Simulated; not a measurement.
# Group exchange: C3H6S + Si3H8O → C3H8SSi + SiH2(OH)(SiH3)

Species: C3H6S (allyl mercaptan) `C=CCS`, singlet; Si3H8O `[SiH3]O[SiH2][SiH3]`, singlet; C3H8SSi `C=CCS[SiH3]`, singlet; SiH2(OH)(SiH3) (disilanol), singlet. The partners trade H for SiH3: S–H and O–SiH3 bonds give way to S–SiH3 and O–H.

Shapes, held fixed at every level: PBE0-D4/def2-TZVP. Flexible molecules stand in one conformer, not always the lowest. Programs: an electronic-structure code. Electronic energies: no zero-point or thermal term.

```json
{"level": "PBE-D4/def2-TZVPP", "kind": "GGA", "ΔE (kJ/mol)": "+26.9", "less CCSD(T)/CBS estimate": "-16.8", "core time (sum over the molecules)": "25 s"}
{"level": "B3LYP-D4/def2-TZVPP", "kind": "global hybrid", "ΔE (kJ/mol)": "+46.6", "less CCSD(T)/CBS estimate": "+2.9", "core time (sum over the molecules)": "52 s"}
{"level": "BHLYP-D4/def2-TZVPP", "kind": "global hybrid", "ΔE (kJ/mol)": "+54.9", "less CCSD(T)/CBS estimate": "+11.2", "core time (sum over the molecules)": "34 s"}
{"level": "wB97M-V/def2-TZVPP", "kind": "range-separated hybrid", "ΔE (kJ/mol)": "+43.3", "less CCSD(T)/CBS estimate": "-0.4", "core time (sum over the molecules)": "1.9 min"}
{"level": "wB97X-V/def2-TZVPP", "kind": "range-separated hybrid", "ΔE (kJ/mol)": "+44.5", "less CCSD(T)/CBS estimate": "+0.8", "core time (sum over the molecules)": "78 s"}
{"level": "B2PLYP/def2-TZVPP", "kind": "double hybrid", "ΔE (kJ/mol)": "+49.1", "less CCSD(T)/CBS estimate": "+5.4", "core time (sum over the molecules)": "58 s"}
{"level": "CCSD/def2-TZVPP", "kind": "coupled cluster or CI", "ΔE (kJ/mol)": "+51.2", "less CCSD(T)/CBS estimate": "+7.5", "core time (sum over the molecules)": "–"}
{"level": "CCSD(T)/CBS estimate", "kind": "coupled cluster or CI", "ΔE (kJ/mol)": "+43.7", "less CCSD(T)/CBS estimate": "0.0", "core time (sum over the molecules)": "24 min"}
```

The highest level, CCSD(T)/CBS estimate, gives ΔE = +43.7 kJ/mol; the levels span +26.9 to +54.9. The column of differences is taken from that level and isn't an error. No measured value is set beside it here. The CBS estimate extrapolates MP2 from def2-TZVPP and def2-QZVPP and adds CCSD(T) − MP2 in the triple-zeta set, cores frozen. Core time is wall time times threads, on shared x86 and Arm servers, and rough.

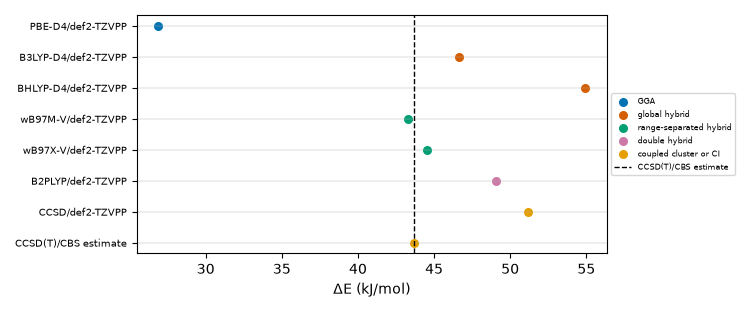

The values of the table, level by level.

Time and hardware: 31 of the runs behind this (inputs of 9 to 13 atoms) took 1.8 s to 3.4 min of wall time each (median 5 s), on 2 to 4 threads of AMD EPYC 7R13 or Arm Neoverse V2 (where recorded), plus one NVIDIA H100 GPU for one of the runs. Of these: PBE-D4/def2-TZVPP single point (4 runs), 1.9 to 2.7 s each on 2 to 4 threads; B3LYP-D4/def2-TZVPP single point (4 runs), 3.1 to 6 s each on 2 to 4 threads; wB97M-V/def2-TZVPP single point (4 runs), 6.5 to 13 s each on 2 to 4 threads; PBE0-D4/def2-TZVP vibrational analysis (3 runs), 80 s to 3.4 min each on 2 to 4 threads. The times give a sense of scale, and aren't a controlled comparison. Some hosts and some GPUs were shared with other jobs. The program was a development build.
